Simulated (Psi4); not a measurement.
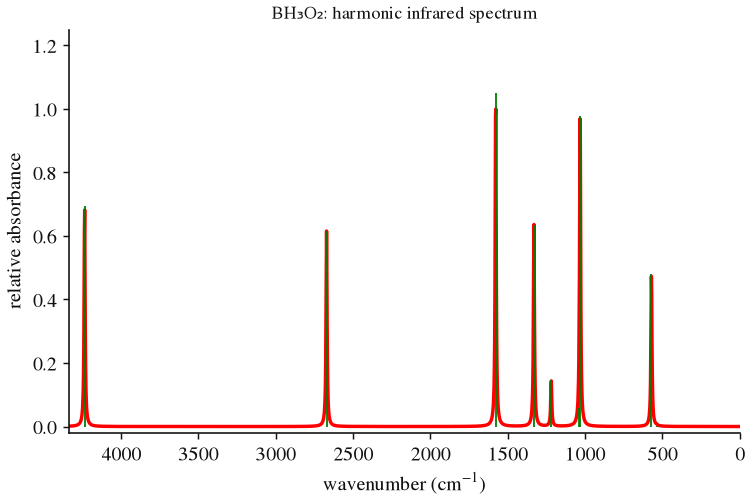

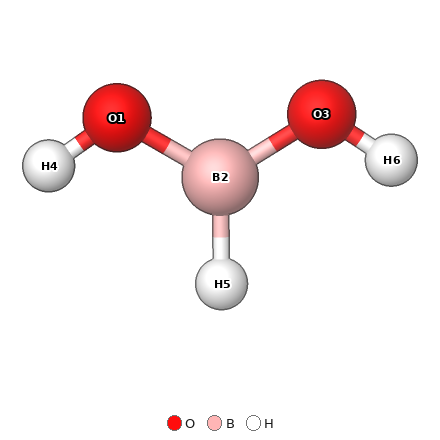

Infrared spectrum of BH₃O₂, SMILES OBO. Unscaled harmonic wavenumbers and double-harmonic intensities, HF/def2-SVP with Psi4 1.11, at a geometry relaxed at this level, isolated molecule. Modes within 2 cm⁻¹ of each other count as one line, with their intensities summed. Lorentzian lines of 8 cm⁻¹ full width. Close modes add up in the curve.

> Which lines are the most intense?

1578.0 cm⁻¹ (423.3 km/mol), 1032.2 cm⁻¹ (394.9 km/mol) and 4235.2 cm⁻¹ (280.2 km/mol).

> List the modes.

| cm⁻¹ | km/mol |
| --- | --- |
| 523.1 | 0.0 |
| 536.7 | 0.8 |
| 571.2 | 193.7 |
| 1032.2 (×2) | 394.9 |
| 1037.4 | 23.2 |
| 1218.9 | 58.6 |
| 1330.8 | 256.4 |
| 1578.0 | 423.3 |
| 2671.2 | 248.4 |
| 4235.2 (×2) | 280.2 |

Known limits of this run: double-zeta basis; Hartree-Fock puts harmonic wavenumbers well above measured bands, often by about a tenth and by far more where static correlation matters.

The Psi4 run behind this (6 atoms in its input) needed 6 s of wall time on one thread of Intel Xeon Platinum 8581C (Emerald Rapids). Launch command: `psi4 -n 1 input.dat output.dat`. The host was shared with other jobs, which can slow a run.
